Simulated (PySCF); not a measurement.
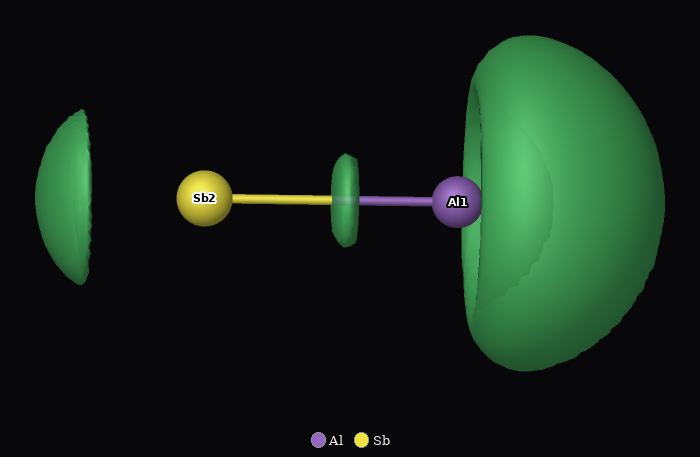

The picture shows: AlSb (triplet). Isosurface of the electron localisation function at 0.85 (green), seen from one side. Only the valence region is drawn (cores and ρ < 0.01 e/Å³ removed).

Core potentials replace the inner electrons of Sb.

All numbers below come from PySCF 2.14.0, PBE0/def2-SVPD, non-relativistic Hamiltonian with scalar-relativistic core potentials where named, at a bond length of 2.761 Å.

```xyz
2

Al    0.0000    0.0000   -2.2573
Sb    0.0000    0.0000    0.5037
```

Where are the electrons localised?

Answer. At this value the surface marks out one region between bonded Al–Sb atoms (shared pairs), one lobe on Al, pointing away from the bonds (non-bonding electrons) and one lobe on Sb, pointing away from the bonds (non-bonding electrons).

Values along some short contacts:
Al–Sb (2.76 Å): the ELF peaks at about 0.90 between the atoms (localised, covalent bonding).
